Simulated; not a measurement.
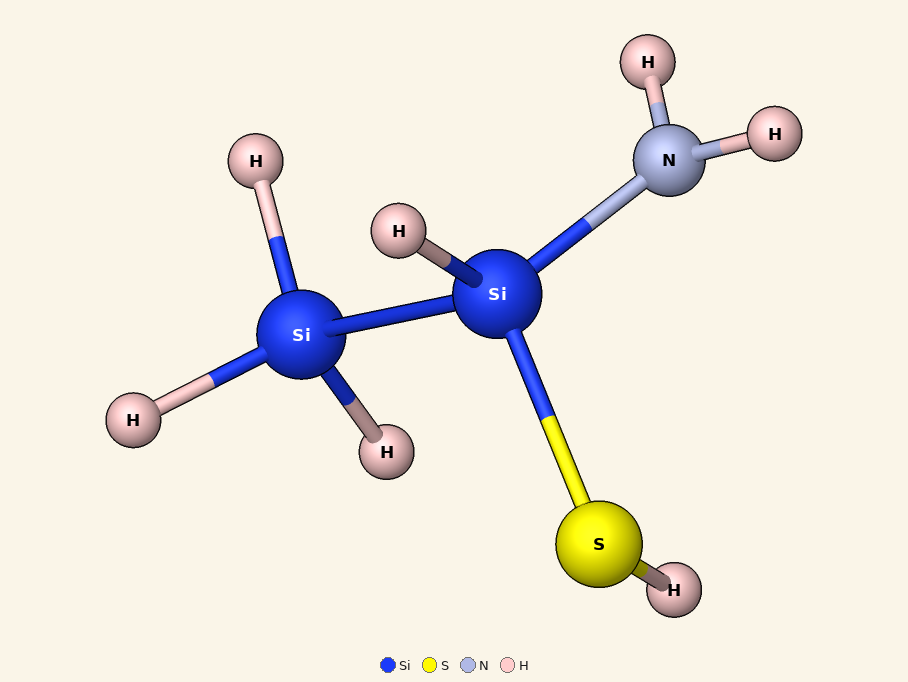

Sticks follow a distance rule. Harmonic vibrations computed with RKS PBE0-D4/def2-TZVP at a stationary point of the same level.

Is this a minimum or a saddle point?

A minimum: no imaginary frequency, and the lowest mode lies at 96 cm⁻¹.

List the wavenumbers.

27 modes: 96, 104, 147, 176, 234, 286, 352, 402, 497, 502, 522, 670, 754, 837, 839, 882, 902, 935, 939, 1573, 2175, 2201, 2217, 2231, 2706, 3599, 3699 cm⁻¹.

The PBE0-D4/def2-TZVP vibrational analysis behind this (11 atoms in its input) took 99 s on 4 threads (processor not recorded). The program was a development build.
